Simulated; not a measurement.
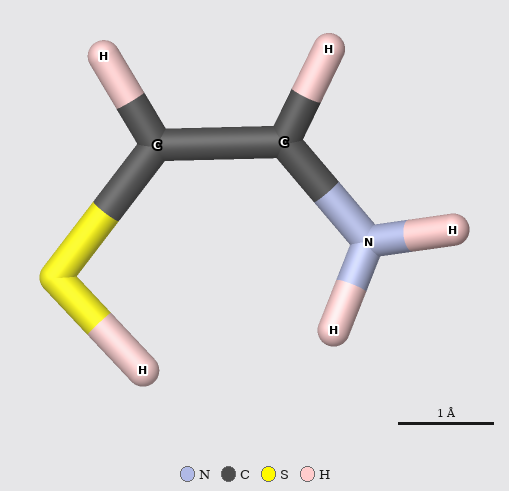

The structure as given in the input (stick view, seen on its broad side).

C$_{2}$H$_{5}$NS: molecular dynamics (part 1 of 3)

C$_{2}$H$_{5}$NS, computed with RKS CAM-B3LYP-D4/def2-SVP.

It belongs to a series of runs on one base structure; here: dynamics from the highest image of the converged band.

The input:
```yaml
crystal:
  periodic: [false, false, false]
  atoms:
    - { symbol: "N", position_ang: [-0.383406, 0.941026, -0.86073] }
    - { symbol: C, position_ang: [0.465784, -0.122838, -0.603777] }
    - { symbol: C, position_ang: [0.641149, -0.784657, 0.547632] }
    - { symbol: S, position_ang: [-0.184846, -0.558577, 2.095957] }
    - { symbol: H, position_ang: [-0.669722, 1.045627, -1.826036] }
    - { symbol: H, position_ang: [-1.15567, 1.076401, -0.219139] }
    - { symbol: H, position_ang: [1.093607, -0.408931, -1.45228] }
    - { symbol: H, position_ang: [1.394161, -1.571644, 0.595756] }
    - { symbol: H, position_ang: [-1.112557, 0.337291, 1.70562] }
basis:
  gaussian: { orbitals: def2-SVP }
hamiltonian:
  xc: cam_b3lyp
  dispersion: d4
md:
  timestep: 0.5
  n_steps: 200
  ensemble: nve
  temperature: 100.0
  initial_velocities: maxwell_boltzmann
  seed: 6573
```

Launched with:
```bash
dft run input.yaml --threads 2 --pin off --max-ram 3072MiB --backend cpu --events-out ev --progress --plain --runs-dir out
```

Log:
```
Engine: dft, x86_64-unknown-linux-gnu
Functional definition: CAM-B3LYP
  parameter alpha = 0.19
  parameter beta = 0.46
  parameter omega = 0.33/bohr
  parameter ac = 0.81
  exchange = (1 - alpha - beta)*b88_x + beta*b88_x_sr(omega) + alpha*exact_x + beta*exact_x_lr(omega)
  correlation = (1 - ac)*vwn5_c + ac*lyp_c
944 factors; integrals over basis functions are off by at most 3.4e-4 eV
299 factors; integrals over basis functions are off by at most 6.2e-7 eV
mean field evaluation 1: about -14467.9508 eV, gradient 4.3e1 eV
mean field evaluation 2: about -14468.3830 eV, gradient 4.2e1 eV
mean field evaluation 4: about -14472.2389 eV, gradient 2.3e0 eV
mean field evaluation 8: about -14472.2735 eV, gradient 8.0e-2 eV
mean field evaluation 16: about -14472.2735 eV, gradient 1.9e-5 eV
mean field -14472.27353650 eV, -531.8462428070 hartree, gradient 1.9e-5 eV, S^2 0.000000; 0 other end points of the search recorded, 0 dependent functions left out
the calculation of the forces begins
reference -14472.27363862 eV, -531.8462465598 hartree; 20, 20 occupied and 65, 65 virtual orbitals, 944 factors
md step     0: t =     0.00 fs  T =   100.0 K  F+E_penalty+E_count = -14472.41779474 eV  E_kin = 0.090482 eV  conserved = -14472.32731274 eV  (28 SCF iters)
these checks for a lower state are left out or cut short: starts, cluster_reference, orbital_swaps, neighbouring_geometries, increment
944 factors; integrals over basis functions are off by at most 3.3e-4 eV
299 factors; integrals over basis functions are off by at most 6.2e-7 eV
mean field -14472.26834475 eV, -531.8460520138 hartree, gradient 1.0e-5 eV, S^2 0.000000; 0 other end points of the search recorded, 0 dependent functions left out
the calculation of the forces begins
reference -14472.26844668 eV, -531.8460557595 hartree; 20, 20 occupied and 65, 65 virtual orbitals, 944 factors
md step     1: t =     0.50 fs  T =    94.4 K  F+E_penalty+E_count = -14472.41260596 eV  E_kin = 0.085416 eV  conserved = -14472.32718960 eV  (32 SCF iters)
[... from here on the SCF iterations and repeated set-up lines of each step are left out, up to the last step ...]
md step     2: t =     1.00 fs  T =    79.8 K  F+E_penalty+E_count = -14472.39903259 eV  E_kin = 0.072185 eV  conserved = -14472.32684780 eV  (31 SCF iters)
md step     3: t =     1.50 fs  T =    61.9 K  F+E_penalty+E_count = -14472.38241611 eV  E_kin = 0.055986 eV  conserved = -14472.32643008 eV  (26 SCF iters)
md step     4: t =     2.00 fs  T =    47.6 K  F+E_penalty+E_count = -14472.36923798 eV  E_kin = 0.043109 eV  conserved = -14472.32612850 eV  (26 SCF iters)
md step     5: t =     2.50 fs  T =    42.1 K  F+E_penalty+E_count = -14472.36417190 eV  E_kin = 0.038091 eV  conserved = -14472.32608051 eV  (26 SCF iters)
md step     6: t =     3.00 fs  T =    46.1 K  F+E_penalty+E_count = -14472.36798822 eV  E_kin = 0.041701 eV  conserved = -14472.32628707 eV  (26 SCF iters)
md step     7: t =     3.50 fs  T =    56.2 K  F+E_penalty+E_count = -14472.37751416 eV  E_kin = 0.050891 eV  conserved = -14472.32662366 eV  (27 SCF iters)
md step     8: t =     4.00 fs  T =    66.9 K  F+E_penalty+E_count = -14472.38750242 eV  E_kin = 0.060573 eV  conserved = -14472.32692924 eV  (33 SCF iters)
md step     9: t =     4.50 fs  T =    73.0 K  F+E_penalty+E_count = -14472.39310955 eV  E_kin = 0.066017 eV  conserved = -14472.32709246 eV  (33 SCF iters)
md step    10: t =     5.00 fs  T =    71.4 K  F+E_penalty+E_count = -14472.39168361 eV  E_kin = 0.064605 eV  conserved = -14472.32707889 eV  (33 SCF iters)
md step    11: t =     5.50 fs  T =    62.4 K  F+E_penalty+E_count = -14472.38337823 eV  E_kin = 0.056465 eV  conserved = -14472.32691315 eV  (33 SCF iters)
md step    12: t =     6.00 fs  T =    48.8 K  F+E_penalty+E_count = -14472.37080140 eV  E_kin = 0.044147 eV  conserved = -14472.32665409 eV  (27 SCF iters)
md step    13: t =     6.50 fs  T =    35.0 K  F+E_penalty+E_count = -14472.35806396 eV  E_kin = 0.031681 eV  conserved = -14472.32638277 eV  (27 SCF iters)
md step    14: t =     7.00 fs  T =    25.7 K  F+E_penalty+E_count = -14472.34945477 eV  E_kin = 0.023262 eV  conserved = -14472.32619292 eV  (26 SCF iters)
md step    15: t =     7.50 fs  T =    24.1 K  F+E_penalty+E_count = -14472.34794365 eV  E_kin = 0.021777 eV  conserved = -14472.32616700 eV  (26 SCF iters)
md step    16: t =     8.00 fs  T =    30.5 K  F+E_penalty+E_count = -14472.35391420 eV  E_kin = 0.027579 eV  conserved = -14472.32633555 eV  (26 SCF iters)
md step    17: t =     8.50 fs  T =    42.1 K  F+E_penalty+E_count = -14472.36473911 eV  E_kin = 0.038095 eV  conserved = -14472.32664425 eV  (27 SCF iters)
md step    18: t =     9.00 fs  T =    53.8 K  F+E_penalty+E_count = -14472.37566614 eV  E_kin = 0.048706 eV  conserved = -14472.32696030 eV  (27 SCF iters)
md step    19: t =     9.50 fs  T =    60.5 K  F+E_penalty+E_count = -14472.38187628 eV  E_kin = 0.054746 eV  conserved = -14472.32713026 eV  (29 SCF iters)
md step    20: t =    10.00 fs  T =    59.4 K  F+E_penalty+E_count = -14472.38081064 eV  E_kin = 0.053744 eV  conserved = -14472.32706648 eV  (31 SCF iters)
md step    21: t =    10.50 fs  T =    51.6 K  F+E_penalty+E_count = -14472.37347281 eV  E_kin = 0.046666 eV  conserved = -14472.32680700 eV  (32 SCF iters)
md step    22: t =    11.00 fs  T =    41.2 K  F+E_penalty+E_count = -14472.36382379 eV  E_kin = 0.037322 eV  conserved = -14472.32650205 eV  (26 SCF iters)
md step    23: t =    11.50 fs  T =    33.4 K  F+E_penalty+E_count = -14472.35651711 eV  E_kin = 0.030200 eV  conserved = -14472.32631679 eV  (25 SCF iters)
md step    24: t =    12.00 fs  T =    31.0 K  F+E_penalty+E_count = -14472.35440365 eV  E_kin = 0.028079 eV  conserved = -14472.32632483 eV  (25 SCF iters)
md step    25: t =    12.50 fs  T =    34.2 K  F+E_penalty+E_count = -14472.35739563 eV  E_kin = 0.030921 eV  conserved = -14472.32647491 eV  (26 SCF iters)
md step    26: t =    13.00 fs  T =    40.4 K  F+E_penalty+E_count = -14472.36318680 eV  E_kin = 0.036534 eV  conserved = -14472.32665302 eV  (27 SCF iters)
md step    27: t =    13.50 fs  T =    46.6 K  F+E_penalty+E_count = -14472.36895459 eV  E_kin = 0.042186 eV  conserved = -14472.32676903 eV  (27 SCF iters)
md step    28: t =    14.00 fs  T =    50.8 K  F+E_penalty+E_count = -14472.37276911 eV  E_kin = 0.045972 eV  conserved = -14472.32679726 eV  (33 SCF iters)
md step    29: t =    14.50 fs  T =    52.3 K  F+E_penalty+E_count = -14472.37406244 eV  E_kin = 0.047301 eV  conserved = -14472.32676112 eV  (27 SCF iters)
md step    30: t =    15.00 fs  T =    51.5 K  F+E_penalty+E_count = -14472.37332812 eV  E_kin = 0.046630 eV  conserved = -14472.32669804 eV  (27 SCF iters)
md step    31: t =    15.50 fs  T =    49.7 K  F+E_penalty+E_count = -14472.37156328 eV  E_kin = 0.044930 eV  conserved = -14472.32663374 eV  (27 SCF iters)
md step    32: t =    16.00 fs  T =    47.8 K  F+E_penalty+E_count = -14472.36984313 eV  E_kin = 0.043264 eV  conserved = -14472.32657909 eV  (27 SCF iters)
md step    33: t =    16.50 fs  T =    47.0 K  F+E_penalty+E_count = -14472.36910387 eV  E_kin = 0.042563 eV  conserved = -14472.32654121 eV  (27 SCF iters)
md step    34: t =    17.00 fs  T =    48.0 K  F+E_penalty+E_count = -14472.36999141 eV  E_kin = 0.043457 eV  conserved = -14472.32653425 eV  (27 SCF iters)
md step    35: t =    17.50 fs  T =    50.9 K  F+E_penalty+E_count = -14472.37263663 eV  E_kin = 0.046062 eV  conserved = -14472.32657491 eV  (27 SCF iters)
md step    36: t =    18.00 fs  T =    55.0 K  F+E_penalty+E_count = -14472.37643432 eV  E_kin = 0.049774 eV  conserved = -14472.32666032 eV  (27 SCF iters)
md step    37: t =    18.50 fs  T =    59.0 K  F+E_penalty+E_count = -14472.38012985 eV  E_kin = 0.053379 eV  conserved = -14472.32675123 eV  (27 SCF iters)
md step    38: t =    19.00 fs  T =    61.5 K  F+E_penalty+E_count = -14472.38242805 eV  E_kin = 0.055640 eV  conserved = -14472.32678787 eV  (33 SCF iters)
md step    39: t =    19.50 fs  T =    62.0 K  F+E_penalty+E_count = -14472.38285588 eV  E_kin = 0.056115 eV  conserved = -14472.32674082 eV  (26 SCF iters)
md step    40: t =    20.00 fs  T =    61.3 K  F+E_penalty+E_count = -14472.38214784 eV  E_kin = 0.055498 eV  conserved = -14472.32664942 eV  (29 SCF iters)
md step    41: t =    20.50 fs  T =    60.8 K  F+E_penalty+E_count = -14472.38163936 eV  E_kin = 0.055043 eV  conserved = -14472.32659594 eV  (27 SCF iters)
md step    42: t =    21.00 fs  T =    61.3 K  F+E_penalty+E_count = -14472.38206502 eV  E_kin = 0.055434 eV  conserved = -14472.32663067 eV  (27 SCF iters)
md step    43: t =    21.50 fs  T =    62.0 K  F+E_penalty+E_count = -14472.38283699 eV  E_kin = 0.056112 eV  conserved = -14472.32672456 eV  (27 SCF iters)
md step    44: t =    22.00 fs  T =    61.5 K  F+E_penalty+E_count = -14472.38248024 eV  E_kin = 0.055683 eV  conserved = -14472.32679681 eV  (32 SCF iters)
md step    45: t =    22.50 fs  T =    58.6 K  F+E_penalty+E_count = -14472.37982992 eV  E_kin = 0.053046 eV  conserved = -14472.32678409 eV  (33 SCF iters)
md step    46: t =    23.00 fs  T =    53.4 K  F+E_penalty+E_count = -14472.37499914 eV  E_kin = 0.048317 eV  conserved = -14472.32668213 eV  (32 SCF iters)
md step    47: t =    23.50 fs  T =    47.4 K  F+E_penalty+E_count = -14472.36947291 eV  E_kin = 0.042933 eV  conserved = -14472.32653976 eV  (27 SCF iters)
md step    48: t =    24.00 fs  T =    43.1 K  F+E_penalty+E_count = -14472.36538833 eV  E_kin = 0.038964 eV  conserved = -14472.32642421 eV  (27 SCF iters)
md step    49: t =    24.50 fs  T =    42.1 K  F+E_penalty+E_count = -14472.36450037 eV  E_kin = 0.038111 eV  conserved = -14472.32638932 eV  (27 SCF iters)
md step    50: t =    25.00 fs  T =    45.2 K  F+E_penalty+E_count = -14472.36734471 eV  E_kin = 0.040890 eV  conserved = -14472.32645441 eV  (27 SCF iters)
md step    51: t =    25.50 fs  T =    51.2 K  F+E_penalty+E_count = -14472.37292519 eV  E_kin = 0.046326 eV  conserved = -14472.32659949 eV  (27 SCF iters)
md step    52: t =    26.00 fs  T =    57.7 K  F+E_penalty+E_count = -14472.37902009 eV  E_kin = 0.052248 eV  conserved = -14472.32677246 eV  (27 SCF iters)
md step    53: t =    26.50 fs  T =    62.0 K  F+E_penalty+E_count = -14472.38300490 eV  E_kin = 0.056101 eV  conserved = -14472.32690420 eV  (27 SCF iters)
md step    54: t =    27.00 fs  T =    61.9 K  F+E_penalty+E_count = -14472.38292910 eV  E_kin = 0.055995 eV  conserved = -14472.32693385 eV  (27 SCF iters)
md step    55: t =    27.50 fs  T =    57.0 K  F+E_penalty+E_count = -14472.37845420 eV  E_kin = 0.051619 eV  conserved = -14472.32683520 eV  (32 SCF iters)
md step    56: t =    28.00 fs  T =    49.3 K  F+E_penalty+E_count = -14472.37123744 eV  E_kin = 0.044601 eV  conserved = -14472.32663598 eV  (27 SCF iters)
md step    57: t =    28.50 fs  T =    42.1 K  F+E_penalty+E_count = -14472.36446755 eV  E_kin = 0.038049 eV  conserved = -14472.32641849 eV  (27 SCF iters)
md step    58: t =    29.00 fs  T =    39.0 K  F+E_penalty+E_count = -14472.36156291 eV  E_kin = 0.035272 eV  conserved = -14472.32629119 eV  (27 SCF iters)
md step    59: t =    29.50 fs  T =    42.2 K  F+E_penalty+E_count = -14472.36449199 eV  E_kin = 0.038158 eV  conserved = -14472.32633406 eV  (27 SCF iters)
md step    60: t =    30.00 fs  T =    50.9 K  F+E_penalty+E_count = -14472.37256497 eV  E_kin = 0.046022 eV  conserved = -14472.32654334 eV  (27 SCF iters)
md step    61: t =    30.50 fs  T =    61.5 K  F+E_penalty+E_count = -14472.38250405 eV  E_kin = 0.055680 eV  conserved = -14472.32682367 eV  (29 SCF iters)
md step    62: t =    31.00 fs  T =    69.5 K  F+E_penalty+E_count = -14472.38990180 eV  E_kin = 0.062861 eV  conserved = -14472.32704098 eV  (33 SCF iters)
md step    63: t =    31.50 fs  T =    70.9 K  F+E_penalty+E_count = -14472.39127954 eV  E_kin = 0.064182 eV  conserved = -14472.32709765 eV  (32 SCF iters)
md step    64: t =    32.00 fs  T =    64.8 K  F+E_penalty+E_count = -14472.38562114 eV  E_kin = 0.058646 eV  conserved = -14472.32697532 eV  (32 SCF iters)
md step    65: t =    32.50 fs  T =    53.0 K  F+E_penalty+E_count = -14472.37470773 eV  E_kin = 0.047979 eV  conserved = -14472.32672851 eV  (32 SCF iters)
md step    66: t =    33.00 fs  T =    39.6 K  F+E_penalty+E_count = -14472.36230715 eV  E_kin = 0.035856 eV  conserved = -14472.32645071 eV  (27 SCF iters)
md step    67: t =    33.50 fs  T =    29.3 K  F+E_penalty+E_count = -14472.35272370 eV  E_kin = 0.026486 eV  conserved = -14472.32623724 eV  (26 SCF iters)
md step    68: t =    34.00 fs  T =    25.6 K  F+E_penalty+E_count = -14472.34928782 eV  E_kin = 0.023130 eV  conserved = -14472.32615820 eV  (25 SCF iters)
md step    69: t =    34.50 fs  T =    29.8 K  F+E_penalty+E_count = -14472.35322876 eV  E_kin = 0.026985 eV  conserved = -14472.32624340 eV  (25 SCF iters)
md step    70: t =    35.00 fs  T =    40.6 K  F+E_penalty+E_count = -14472.36320252 eV  E_kin = 0.036729 eV  conserved = -14472.32647334 eV  (26 SCF iters)
md step    71: t =    35.50 fs  T =    54.0 K  F+E_penalty+E_count = -14472.37561695 eV  E_kin = 0.048838 eV  conserved = -14472.32677871 eV  (27 SCF iters)
md step    72: t =    36.00 fs  T =    64.9 K  F+E_penalty+E_count = -14472.38575491 eV  E_kin = 0.058704 eV  conserved = -14472.32705061 eV  (33 SCF iters)
md step    73: t =    36.50 fs  T =    68.9 K  F+E_penalty+E_count = -14472.38949773 eV  E_kin = 0.062327 eV  conserved = -14472.32717111 eV  (33 SCF iters)
md step    74: t =    37.00 fs  T =    64.2 K  F+E_penalty+E_count = -14472.38514435 eV  E_kin = 0.058080 eV  conserved = -14472.32706441 eV  (32 SCF iters)
md step    75: t =    37.50 fs  T =    52.8 K  F+E_penalty+E_count = -14472.37452429 eV  E_kin = 0.047773 eV  conserved = -14472.32675155 eV  (32 SCF iters)
md step    76: t =    38.00 fs  T =    40.0 K  F+E_penalty+E_count = -14472.36259832 eV  E_kin = 0.036231 eV  conserved = -14472.32636766 eV  (26 SCF iters)
md step    77: t =    38.50 fs  T =    32.3 K  F+E_penalty+E_count = -14472.35534323 eV  E_kin = 0.029237 eV  conserved = -14472.32610582 eV  (26 SCF iters)
md step    78: t =    39.00 fs  T =    33.9 K  F+E_penalty+E_count = -14472.35680955 eV  E_kin = 0.030705 eV  conserved = -14472.32610444 eV  (26 SCF iters)
md step    79: t =    39.50 fs  T =    44.9 K  F+E_penalty+E_count = -14472.36702749 eV  E_kin = 0.040668 eV  conserved = -14472.32635999 eV  (25 SCF iters)
md step    80: t =    40.00 fs  T =    61.1 K  F+E_penalty+E_count = -14472.38204778 eV  E_kin = 0.055312 eV  conserved = -14472.32673561 eV  (27 SCF iters)
md step    81: t =    40.50 fs  T =    76.2 K  F+E_penalty+E_count = -14472.39600285 eV  E_kin = 0.068951 eV  conserved = -14472.32705209 eV  (32 SCF iters)
md step    82: t =    41.00 fs  T =    84.7 K  F+E_penalty+E_count = -14472.40385635 eV  E_kin = 0.076673 eV  conserved = -14472.32718380 eV  (29 SCF iters)
md step    83: t =    41.50 fs  T =    84.3 K  F+E_penalty+E_count = -14472.40338937 eV  E_kin = 0.076288 eV  conserved = -14472.32710148 eV  (32 SCF iters)
md step    84: t =    42.00 fs  T =    76.1 K  F+E_penalty+E_count = -14472.39572575 eV  E_kin = 0.068866 eV  conserved = -14472.32685949 eV  (33 SCF iters)
md step    85: t =    42.50 fs  T =    64.1 K  F+E_penalty+E_count = -14472.38453654 eV  E_kin = 0.057979 eV  conserved = -14472.32655714 eV  (32 SCF iters)
md step    86: t =    43.00 fs  T =    53.3 K  F+E_penalty+E_count = -14472.37450128 eV  E_kin = 0.048202 eV  conserved = -14472.32629895 eV  (27 SCF iters)
md step    87: t =    43.50 fs  T =    48.1 K  F+E_penalty+E_count = -14472.36965142 eV  E_kin = 0.043486 eV  conserved = -14472.32616577 eV  (25 SCF iters)
md step    88: t =    44.00 fs  T =    50.7 K  F+E_penalty+E_count = -14472.37207312 eV  E_kin = 0.045876 eV  conserved = -14472.32619759 eV  (26 SCF iters)
md step    89: t =    44.50 fs  T =    60.7 K  F+E_penalty+E_count = -14472.38126772 eV  E_kin = 0.054883 eV  conserved = -14472.32638474 eV  (27 SCF iters)
md step    90: t =    45.00 fs  T =    74.8 K  F+E_penalty+E_count = -14472.39431749 eV  E_kin = 0.067651 eV  conserved = -14472.32666645 eV  (27 SCF iters)
md step    91: t =    45.50 fs  T =    88.3 K  F+E_penalty+E_count = -14472.40685940 eV  E_kin = 0.079916 eV  conserved = -14472.32694365 eV  (33 SCF iters)
md step    92: t =    46.00 fs  T =    96.8 K  F+E_penalty+E_count = -14472.41465631 eV  E_kin = 0.087549 eV  conserved = -14472.32710729 eV  (33 SCF iters)
md step    93: t =    46.50 fs  T =    97.5 K  F+E_penalty+E_count = -14472.41528734 eV  E_kin = 0.088203 eV  conserved = -14472.32708398 eV  (33 SCF iters)
md step    94: t =    47.00 fs  T =    91.0 K  F+E_penalty+E_count = -14472.40925037 eV  E_kin = 0.082372 eV  conserved = -14472.32687816 eV  (31 SCF iters)
md step    95: t =    47.50 fs  T =    81.0 K  F+E_penalty+E_count = -14472.39984983 eV  E_kin = 0.073269 eV  conserved = -14472.32658086 eV  (27 SCF iters)
md step    96: t =    48.00 fs  T =    72.3 K  F+E_penalty+E_count = -14472.39176797 eV  E_kin = 0.065439 eV  conserved = -14472.32632853 eV  (26 SCF iters)
md step    97: t =    48.50 fs  T =    69.3 K  F+E_penalty+E_count = -14472.38895853 eV  E_kin = 0.062725 eV  conserved = -14472.32623395 eV  (26 SCF iters)
md step    98: t =    49.00 fs  T =    73.6 K  F+E_penalty+E_count = -14472.39290915 eV  E_kin = 0.066577 eV  conserved = -14472.32633229 eV  (26 SCF iters)
md step    99: t =    49.50 fs  T =    83.5 K  F+E_penalty+E_count = -14472.40209037 eV  E_kin = 0.075519 eV  conserved = -14472.32657139 eV  (26 SCF iters)
md step   100: t =    50.00 fs  T =    95.0 K  F+E_penalty+E_count = -14472.41275907 eV  E_kin = 0.085918 eV  conserved = -14472.32684134 eV  (32 SCF iters)
md step   101: t =    50.50 fs  T =   103.5 K  F+E_penalty+E_count = -14472.42065922 eV  E_kin = 0.093632 eV  conserved = -14472.32702712 eV  (33 SCF iters)
md step   102: t =    51.00 fs  T =   105.8 K  F+E_penalty+E_count = -14472.42281071 eV  E_kin = 0.095752 eV  conserved = -14472.32705898 eV  (29 SCF iters)
md step   103: t =    51.50 fs  T =   101.3 K  F+E_penalty+E_count = -14472.41861308 eV  E_kin = 0.091677 eV  conserved = -14472.32693575 eV  (33 SCF iters)
md step   104: t =    52.00 fs  T =    91.9 K  F+E_penalty+E_count = -14472.40988443 eV  E_kin = 0.083167 eV  conserved = -14472.32671726 eV  (32 SCF iters)
md step   105: t =    52.50 fs  T =    81.2 K  F+E_penalty+E_count = -14472.39995654 eV  E_kin = 0.073465 eV  conserved = -14472.32649162 eV  (27 SCF iters)
md step   106: t =    53.00 fs  T =    72.9 K  F+E_penalty+E_count = -14472.39230932 eV  E_kin = 0.065969 eV  conserved = -14472.32633984 eV  (27 SCF iters)
```

Run time: the CAM-B3LYP-D4/def2-SVP dynamics run behind this (9 atoms in its input) took 3.2 min of wall time on 2 threads of Intel Xeon 6975P-C (Granite Rapids), with a peak memory of 0.2 GiB. The host was shared, so the time is rough. The program was a development build.
